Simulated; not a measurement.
# Liquid K2Si2O5 (108 atoms) by DFT dynamics, part 2 of 6

What local order and mobility does K2Si2O5 (108 atoms) show in DFT dynamics?

Kohn-Sham DFT, PBE, PAW (set soft_2), plane waves.

The cell: 24 K, 60 O and 24 Si. Sampling is at Γ alone, for a cell whose shortest periodic width is 13 Å.

So far. Step 3 (Melting at 3000 K): Over the second half of 870 fs the temperature averages 3085 K with swings of 242 K r.m.s. From first frame to last O has the largest mean square displacement, 7.5 Å² at the end; the farthest move is 6.63 Å. By the end of the lags followed (0.43 ps), the least mobile element has a mean square displacement of 2.1 Å², too little over such short lags to show that the memory of the start is lost. The run spans 0.87 ps, too short for its means to be equilibrium values.

## (4) Brought to 1350 K

A Langevin thermostat brings the cell to the temperature of interest.

File input.yaml:

```yaml
crystal:
  lattice:
    - [12.5191, 0.0, 0.0]
    - [0.0, 12.5191, 0.0]
    - [0.0, 0.0, 12.5191]
  atoms:
    - { symbol: K, position: [0.8817, 0.30411, 0.68214] }
    - { symbol: K, position: [0.01128, 0.97463, 0.80789] }
    - { symbol: K, position: [0.96095, 0.08032, 0.06445] }
    - { symbol: K, position: [0.34892, 0.45597, 0.90089] }
    - { symbol: K, position: [0.17026, 0.31698, 0.56708] }
    - { symbol: K, position: [0.42549, 0.59261, 0.66291] }
    - { symbol: K, position: [0.26496, 0.89764, 0.93313] }
    - { symbol: K, position: [0.85928, 0.4828, 0.55783] }
    - { symbol: K, position: [0.67085, 0.69703, 0.19101] }
    - { symbol: K, position: [0.68417, 0.12509, 0.2833] }
    - { symbol: K, position: [0.29741, 0.02604, 0.36154] }
    - { symbol: K, position: [0.36274, 0.65999, 0.35881] }
    - { symbol: K, position: [0.6714, 0.0827, 0.90411] }
    - { symbol: K, position: [0.57517, 0.77616, 0.50017] }
    - { symbol: K, position: [0.49968, 0.83295, 0.01711] }
    - { symbol: K, position: [0.84324, 0.31399, 0.12942] }
    - { symbol: K, position: [0.78169, 0.78309, 0.68827] }
    - { symbol: K, position: [0.75202, 0.0092, 0.60609] }
    - { symbol: K, position: [0.67498, 0.50342, 0.27875] }
    - { symbol: K, position: [0.31569, 0.44991, 0.1985] }
    - { symbol: K, position: [0.4137, 0.23855, 0.71974] }
    - { symbol: K, position: [0.52432, 0.02624, 0.10194] }
    - { symbol: K, position: [0.12229, 0.25851, 0.85177] }
    - { symbol: K, position: [0.04759, 0.65652, 0.26769] }
    - { symbol: O, position: [0.91532, 0.68125, 0.03294] }
    - { symbol: O, position: [0.11664, 0.46001, 0.80305] }
    - { symbol: O, position: [0.48802, 0.13339, 0.3551] }
    - { symbol: O, position: [0.20064, 0.90515, 0.70828] }
    - { symbol: O, position: [0.75424, 0.55163, 0.05687] }
    - { symbol: O, position: [0.53596, 0.32854, 0.4204] }
    - { symbol: O, position: [0.04724, 0.5982, 0.65907] }
    - { symbol: O, position: [0.45527, 0.92998, 0.83445] }
    - { symbol: O, position: [0.67163, 0.17176, 0.49876] }
    - { symbol: O, position: [0.56733, 0.36053, 0.6286] }
    - { symbol: O, position: [0.33122, 0.62363, 0.02323] }
    - { symbol: O, position: [0.06741, 0.77719, 0.48904] }
    - { symbol: O, position: [0.92885, 0.46548, 0.97166] }
    - { symbol: O, position: [0.87036, 0.40661, 0.82181] }
    - { symbol: O, position: [0.12532, 0.58166, 0.45553] }
    - { symbol: O, position: [0.92052, 0.02165, 0.38048] }
    - { symbol: O, position: [0.97614, 0.86381, 0.06865] }
    - { symbol: O, position: [0.27614, 0.0167, 0.57511] }
    - { symbol: O, position: [0.54041, 0.72825, 0.82803] }
    - { symbol: O, position: [0.86422, 0.79704, 0.27019] }
    - { symbol: O, position: [0.59561, 0.24248, 0.13673] }
    - { symbol: O, position: [0.80561, 0.99676, 0.2045] }
    - { symbol: O, position: [0.48789, 0.2321, 0.93846] }
    - { symbol: O, position: [0.65815, 0.5201, 0.83954] }
    - { symbol: O, position: [0.1307, 0.15209, 0.39509] }
    - { symbol: O, position: [0.85059, 0.85237, 0.89234] }
    - { symbol: O, position: [0.68669, 0.18142, 0.7051] }
    - { symbol: O, position: [0.42634, 0.8052, 0.6596] }
    - { symbol: O, position: [0.15213, 0.04998, 0.97382] }
    - { symbol: O, position: [0.17354, 0.64933, 0.79892] }
    - { symbol: O, position: [0.25869, 0.50543, 0.63437] }
    - { symbol: O, position: [0.74906, 0.69708, 0.91956] }
    - { symbol: O, position: [0.44935, 0.56877, 0.21077] }
    - { symbol: O, position: [0.18887, 0.84529, 0.27899] }
    - { symbol: O, position: [0.95591, 0.25956, 0.44021] }
    - { symbol: O, position: [0.76515, 0.81433, 0.46844] }
    - { symbol: O, position: [0.60678, 0.85108, 0.67841] }
    - { symbol: O, position: [0.27384, 0.82243, 0.49093] }
    - { symbol: O, position: [0.99839, 0.18567, 0.25257] }
    - { symbol: O, position: [0.65253, 0.87332, 0.87051] }
    - { symbol: O, position: [0.9093, 0.51111, 0.16863] }
    - { symbol: O, position: [0.72067, 0.38405, 0.48931] }
    - { symbol: O, position: [0.91533, 0.66395, 0.45284] }
    - { symbol: O, position: [0.15232, 0.57661, 0.13525] }
    - { symbol: O, position: [0.51244, 0.4378, 0.0063] }
    - { symbol: O, position: [0.27518, 0.09772, 0.81157] }
    - { symbol: O, position: [0.29992, 0.95588, 0.12864] }
    - { symbol: O, position: [0.08742, 0.0853, 0.66409] }
    - { symbol: O, position: [0.76171, 0.8442, 0.08946] }
    - { symbol: O, position: [0.16132, 0.33604, 0.24952] }
    - { symbol: O, position: [0.96838, 0.62159, 0.84115] }
    - { symbol: O, position: [0.98527, 0.81319, 0.70671] }
    - { symbol: O, position: [0.19137, 0.12743, 0.16447] }
    - { symbol: O, position: [0.85037, 0.18292, 0.91014] }
    [... 24 atom lines left out ...]
    - { symbol: Si, position: [0.88589, 0.78742, 0.4221] }
    - { symbol: Si, position: [0.16035, 0.55302, 0.71785] }
    - { symbol: Si, position: [0.64525, 0.65376, 0.86884] }
    - { symbol: Si, position: [0.20391, 0.04857, 0.69139] }
    - { symbol: Si, position: [0.56764, 0.27879, 0.02879] }
    - { symbol: Si, position: [0.17921, 0.80441, 0.40181] }
kpoints:
  mp_grid: { grid: [1, 1, 1] }
hamiltonian:
  xc: pbe
scf:
  occupations: { method: fermi_dirac, width: 0.116 }
output:
  forces: true
md:
  timestep: 1.5
  n_steps: 420
  ensemble: nvt_langevin
  temperature: 1350
  initial_velocities: maxwell_boltzmann
  seed: 5813
```

On the command line:

```console
$ dft run input.yaml --threads 32 --pin off --max-ram 143360MiB --backend cuda --events-out ev --progress --plain --runs-dir out
```

Numbers of over 12 decimals in the logs are rounded to 6 here.

Log:

```text
[...]
Crystal: 108 atoms, lattice volume = 1962.092 Å³
Basis set: ecut = 420 eV, 38401 PW (Γ), exchange–correlation on 180×180×180 points (8 copies of the dense FFT grid, shifted against one another)
Bands: 447, of which v1, the nominal top of the filled ones, is band 336 counted from 1 (335 counted from 0)
Symmetry: 1 space group operations
k-points: 1
[...]
SCF iter   1: F=—  HF=-86257.323700 eV  |F-HF|=—  |Δ(HF+E_count)|=         —  Δρ=7.83e-3  dr2=2.82e0  ethr=1.77e-3  ⟨swp⟩=5.0  Hψ=1895  notcnv=0  defer=91
[...]
SCF iter   2: F=—  HF=-86257.707164 eV  |F-HF|=—  |Δ(HF+E_count)|=   3.83e-1  Δρ=1.33e-2  dr2=8.87e0  ethr=4.20e-4  ⟨swp⟩=3.0  Hψ=796  notcnv=0  defer=94  recentre
[...]
SCF iter  15: F=-86257.086336 eV  HF=-86257.086336 eV  |F-HF|=2.62e-8  |Δ(HF+E_count)|=   2.37e-8  Δρ=1.17e-6  dr2=4.57e-8  ethr=1.49e-11  ⟨swp⟩=3.0  Hψ=1108  notcnv=0
SCF 1 converged in 15 iterations: F = -86257.086336 eV  dr2 = 4.57e-8
[...]
md step     0: t =     0.00 fs  T =  1337.5 K  F+E_penalty+E_count = -86257.08633575 eV  E_kin = 18.671607 eV  (15 SCF iters)
[... from here on, the SCF cycles and remarks between the steps are left out ...]
md step    20: t =    30.00 fs  T =  2106.9 K  F+E_penalty+E_count = -86271.86468475 eV  E_kin = 29.413116 eV  (15 SCF iters)
md step    45: t =    67.50 fs  T =  1964.0 K  F+E_penalty+E_count = -86277.88406658 eV  E_kin = 27.417805 eV  (9 SCF iters)
md step    70: t =   105.00 fs  T =  1897.5 K  F+E_penalty+E_count = -86282.48258295 eV  E_kin = 26.489159 eV  (16 SCF iters)
md step    95: t =   142.50 fs  T =  1719.5 K  F+E_penalty+E_count = -86286.58231516 eV  E_kin = 24.004605 eV  (10 SCF iters)
md step   120: t =   180.00 fs  T =  1528.4 K  F+E_penalty+E_count = -86288.13377275 eV  E_kin = 21.337003 eV  (15 SCF iters)
md step   145: t =   217.50 fs  T =  1562.3 K  F+E_penalty+E_count = -86289.83190958 eV  E_kin = 21.809964 eV  (11 SCF iters)
md step   170: t =   255.00 fs  T =  1423.6 K  F+E_penalty+E_count = -86290.70187548 eV  E_kin = 19.873091 eV  (15 SCF iters)
md step   195: t =   292.50 fs  T =  1214.3 K  F+E_penalty+E_count = -86289.16847992 eV  E_kin = 16.951186 eV  (11 SCF iters)
md step   220: t =   330.00 fs  T =  1370.8 K  F+E_penalty+E_count = -86292.81266736 eV  E_kin = 19.136043 eV  (15 SCF iters)
md step   245: t =   367.50 fs  T =  1405.1 K  F+E_penalty+E_count = -86290.94633337 eV  E_kin = 19.615987 eV  (11 SCF iters)
md step   270: t =   405.00 fs  T =  1415.4 K  F+E_penalty+E_count = -86293.78277676 eV  E_kin = 19.758658 eV  (13 SCF iters)
md step   295: t =   442.50 fs  T =  1217.3 K  F+E_penalty+E_count = -86291.08830410 eV  E_kin = 16.993755 eV  (10 SCF iters)
md step   315: t =   472.50 fs  T =  1293.4 K  F+E_penalty+E_count = -86292.03137112 eV  E_kin = 18.056389 eV  (8 SCF iters)
md step   320: t =   480.00 fs  T =  1217.3 K  F+E_penalty+E_count = -86291.18987789 eV  E_kin = 16.993988 eV  (10 SCF iters)
md step   325: t =   487.50 fs  T =  1231.1 K  F+E_penalty+E_count = -86291.41734570 eV  E_kin = 17.185677 eV  (8 SCF iters)
md step   330: t =   495.00 fs  T =  1428.9 K  F+E_penalty+E_count = -86293.04035875 eV  E_kin = 19.947704 eV  (13 SCF iters)
md step   335: t =   502.50 fs  T =  1367.1 K  F+E_penalty+E_count = -86292.03242495 eV  E_kin = 19.084692 eV  (11 SCF iters)
md step   340: t =   510.00 fs  T =  1365.4 K  F+E_penalty+E_count = -86292.01290822 eV  E_kin = 19.061190 eV  (14 SCF iters)
md step   345: t =   517.50 fs  T =  1474.1 K  F+E_penalty+E_count = -86292.93200054 eV  E_kin = 20.578599 eV  (10 SCF iters)
md step   350: t =   525.00 fs  T =  1511.6 K  F+E_penalty+E_count = -86293.36824420 eV  E_kin = 21.101758 eV  (13 SCF iters)
md step   355: t =   532.50 fs  T =  1393.8 K  F+E_penalty+E_count = -86290.93998288 eV  E_kin = 19.457283 eV  (11 SCF iters)
md step   360: t =   540.00 fs  T =  1239.8 K  F+E_penalty+E_count = -86288.65896862 eV  E_kin = 17.307411 eV  (13 SCF iters)
md step   365: t =   547.50 fs  T =  1206.6 K  F+E_penalty+E_count = -86288.77655587 eV  E_kin = 16.844674 eV  (9 SCF iters)
[...]
md step   390: t =   585.00 fs  T =  1414.2 K  F+E_penalty+E_count = -86290.30955123 eV  E_kin = 19.742640 eV  (11 SCF iters)
md step   395: t =   592.50 fs  T =  1406.6 K  F+E_penalty+E_count = -86290.37541366 eV  E_kin = 19.636845 eV  (8 SCF iters)
md step   400: t =   600.00 fs  T =  1425.5 K  F+E_penalty+E_count = -86290.16091561 eV  E_kin = 19.900748 eV  (11 SCF iters)
md step   405: t =   607.50 fs  T =  1525.3 K  F+E_penalty+E_count = -86291.11970861 eV  E_kin = 21.293352 eV  (8 SCF iters)
md step   410: t =   615.00 fs  T =  1445.8 K  F+E_penalty+E_count = -86290.37097941 eV  E_kin = 20.182835 eV  (14 SCF iters)
md step   415: t =   622.50 fs  T =  1274.2 K  F+E_penalty+E_count = -86289.32576084 eV  E_kin = 17.788320 eV  (11 SCF iters)
md step   419: t =   628.50 fs  T =  1384.2 K  F+E_penalty+E_count = -86291.06367893 eV  E_kin = 19.323025 eV  (11 SCF iters)
md step   420: t =   630.00 fs  T =  1386.1 K  F+E_penalty+E_count = -86291.22146740 eV  E_kin = 19.349704 eV  (13 SCF iters)
SCF converged after 13 iterations
Free energy (F): -86291.221467 eV
[...]
Internal energy: -86290.855878 eV  (E = F + TS)
E sigma→0 (E₀):  -86291.038673 eV
Entropy (-TS):   -0.365590 eV (-3.385 meV/atom)
Fermi energy:    4.595853 eV
[...]
--- Forces (eV/Å), atoms counted from 1 ---
[... 108 lines of forces left out ...]
  max |Σ_I F_I| component: 1.22e-4 eV/Å
--- MD trajectory: 420 steps, t = 0.0 → 630.0 fs ---
[...]
```

Elapsed: 3.3 min, on 1 × NVIDIA GB200 with 32 threads of Arm Neoverse V2, shared host; peak memory 1.5 GiB.

That memory is the host's.

Rows from the run:

| time (fs) | T (K) | potential (meV/atom) |
| --- | --- | --- |
| 0.0 | 1338 | 0.0 |
| 45.0 | 1765 | -150.2 |
| 82.5 | 1799 | -182.6 |
| 127.5 | 1600 | -240.9 |
| 165.0 | 1727 | -293.1 |
| 210.0 | 1499 | -290.8 |
| 255.0 | 1424 | -311.3 |
| 292.5 | 1214 | -297.1 |
| 337.5 | 1393 | -333.3 |
| 375.0 | 1344 | -325.6 |
| 420.0 | 1189 | -311.8 |
| 465.0 | 1187 | -314.4 |
| 502.5 | 1367 | -323.6 |
| 547.5 | 1207 | -293.4 |
| 585.0 | 1414 | -307.6 |
| 630.0 | 1386 | -316.1 |

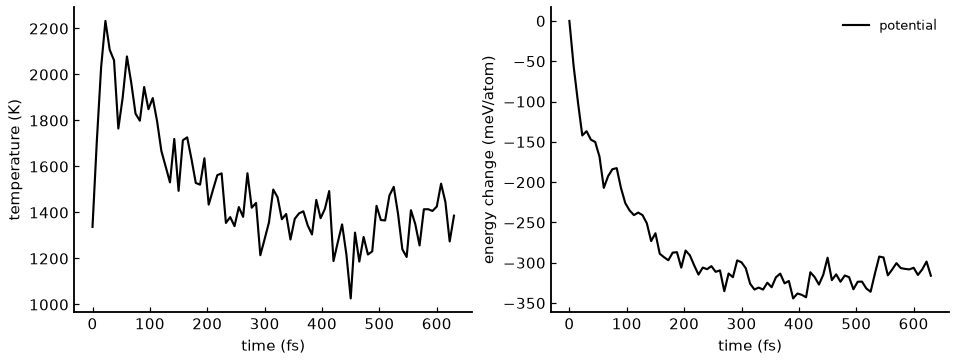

Temperature and energies against time.

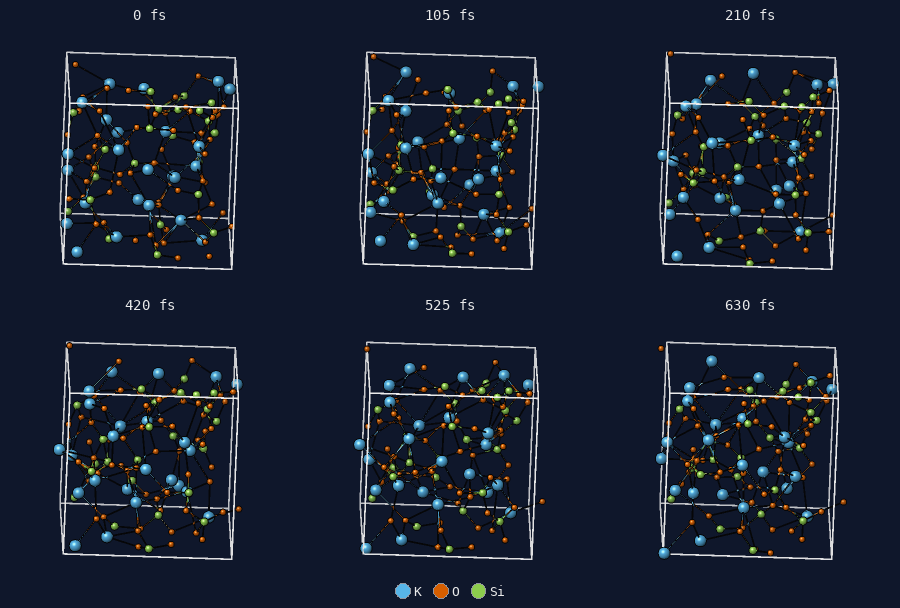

6 frames of the run. Bonds to atoms that aren't drawn are left out.

Mean square displacement from the first frame to the last: K 2.1 Å², O 1.5 Å², Si 0.86 Å².

The mean square displacement by time lag:

| time lag (fs) | K (Å²) | O (Å²) | Si (Å²) |
| --- | --- | --- | --- |
| 2 | 2.0e-4 | 5.3e-4 | 3.0e-4 |
| 27 | 0.0581 | 0.102 | 0.0498 |
| 52 | 0.184 | 0.221 | 0.0967 |
| 80 | 0.338 | 0.306 | 0.134 |
| 92 | 0.403 | 0.336 | 0.151 |
| 118 | 0.531 | 0.393 | 0.195 |
| 144 | 0.628 | 0.439 | 0.228 |
| 171 | 0.718 | 0.480 | 0.251 |
| 196 | 0.804 | 0.511 | 0.273 |
| 224 | 0.900 | 0.537 | 0.291 |
| 236 | 0.943 | 0.548 | 0.300 |
| 262 | 1.03 | 0.582 | 0.323 |
| 288 | 1.11 | 0.618 | 0.349 |
| 315 | 1.17 | 0.666 | 0.378 |

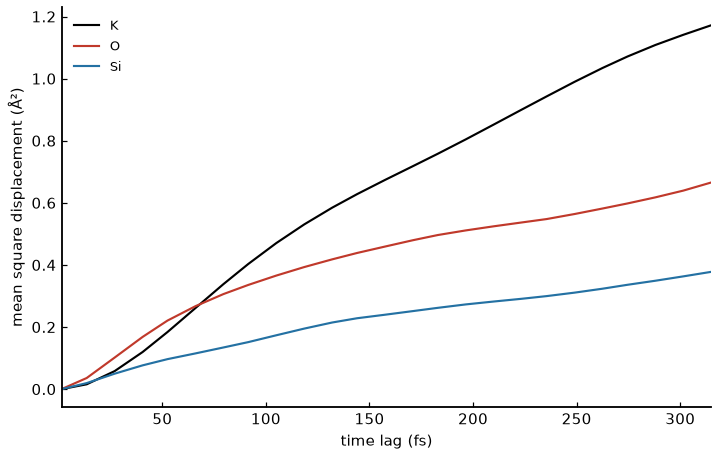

Mean square displacement, plotted against time lag.

Over the second half of 630 fs the temperature averages 1353 K with swings of 103 K r.m.s. From first frame to last K has the largest mean square displacement, 2.1 Å² at the end; the farthest move is 2.74 Å. The run spans 0.63 ps, too short for its means to be equilibrium values.

(Part 2 of 6 ends here.)

[Logs are printed without paths, hosts, clocks, repeated set-up lines and the standing remarks that a program may print on its own settings, such as how far it seeks lower states.]

[Hosts, paths, dates, database ids (printed as entryN), source tags and the programs' standing remarks are cut or masked in the printed files.]
